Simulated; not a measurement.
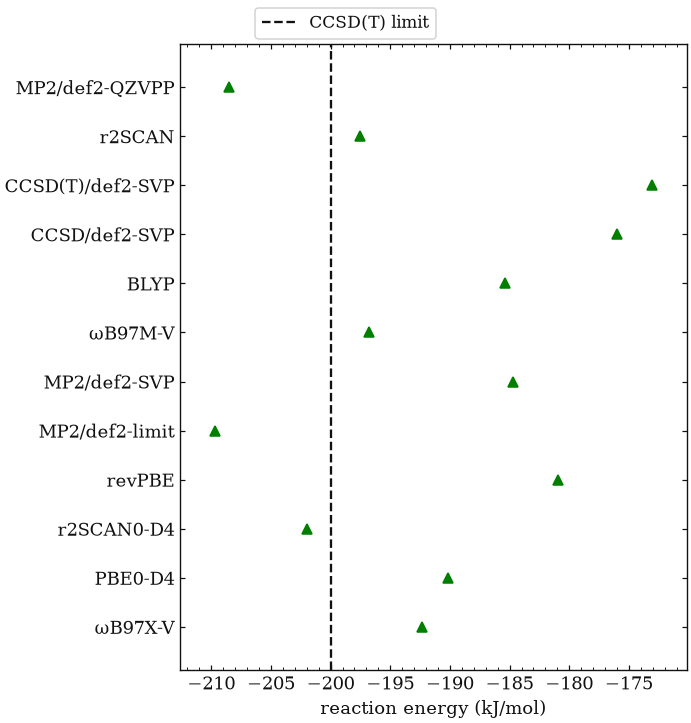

Electronic reaction energy of CH₇BOSi (BOC[SiH3]) → CH₇BOSi (BO[SiH2]C) (SMILES in brackets) at several levels (functionals in def2-TZVPP unless a basis is named), isolated molecules at PBE0-D4 triple-zeta geometries, minima by their frequencies, no zero-point or thermal terms. The line is frozen-core CCSD(T) at the basis limit (MP2 extrapolated from triple and quadruple zeta, plus CCSD(T) less MP2 in a smaller set). No dispersion term is added to r2SCAN, BLYP and revPBE. The distance of MP2/def2-QZVPP, CCSD(T)/def2-SVP, CCSD/def2-SVP and MP2/def2-SVP to the limit includes basis error.

**What do zero-point energy and temperature add?**

Zero-point change 3.1 kJ/mol; at 298.15 K and 1 bar the CCSD(T) limit plus thermal terms gives an enthalpy of reaction of −195.8 and a free energy of −198.1 kJ/mol (harmonic PBE0-D4 modes, ideal gas).

**Give the values.**

```
           level  kJ/mol  less CCSD(T) limit
  MP2/def2-QZVPP  −208.5                −8.6
          r2SCAN  −197.5                 2.4
CCSD(T)/def2-SVP  −173.1                26.8
   CCSD/def2-SVP  −176.0                24.0
            BLYP  −185.4                14.6
         ωB97M-V  −196.8                 3.2
    MP2/def2-SVP  −184.7                15.3
  MP2/def2-limit  −209.7                −9.8
          revPBE  −180.9                19.0
      r2SCAN0-D4  −202.0                −2.1
         PBE0-D4  −190.2                 9.8
         ωB97X-V  −192.3                 7.6
   CCSD(T) limit  −199.9                 0.0
```

Caveats: one conformer of each flexible molecule.
